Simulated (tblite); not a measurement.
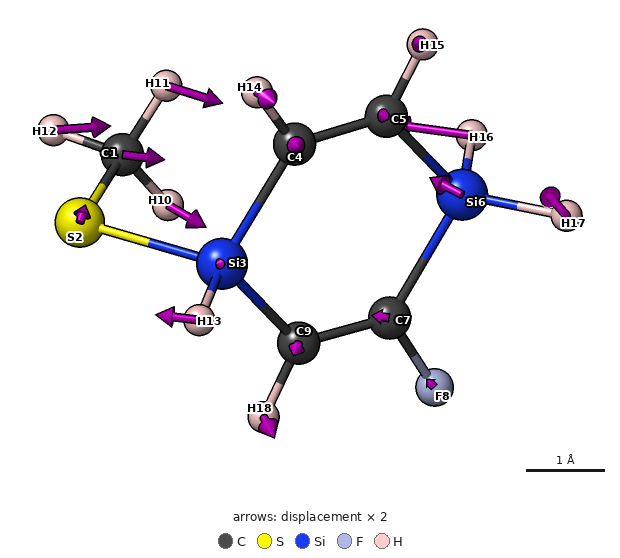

This is a relaxation of C₅H₉FSSi₂. The starting structure is drawn; purple arrows show the displacements, magnified 2 times. The two geometries are superimposed by the best rigid fit.

Style: ball-and-stick. Shown from a free direction.

Method: GFN2-xTB geometry optimisation, gas phase in tblite 0.8.0. 

Q: What did the optimiser do to the structure, and how much energy did it gain?

A: After 100 geometry steps the energy has fallen by 3.93 kcal/mol. The largest move after the best rigid fit is that of H16, 0.55 Å. By element the largest moves are H 0.55 Å, C 0.29 Å, Si 0.28 Å, S 0.14 Å, F 0.08 Å. Near-neighbour distances that change, for instance: Si3–C4 1.842 → 1.882 Å, Si3–C9 1.841 → 1.874 Å, C4–C5 1.360 → 1.333 Å, Si6–H16 1.497 → 1.470 Å. Among the angles between lasting bonds that change: S2–Si3–H13 109.6° → 103.7°, Si3–C9–H18 114.0° → 119.1°, Si3–C9–C7 126.6° → 121.9°.

The GFN2-xTB geometry optimisation behind this (18 atoms in its input) took 1.6 s of wall time on one thread of Arm Neoverse N1, with a peak memory of 0.18 GiB. The host was shared with other jobs.
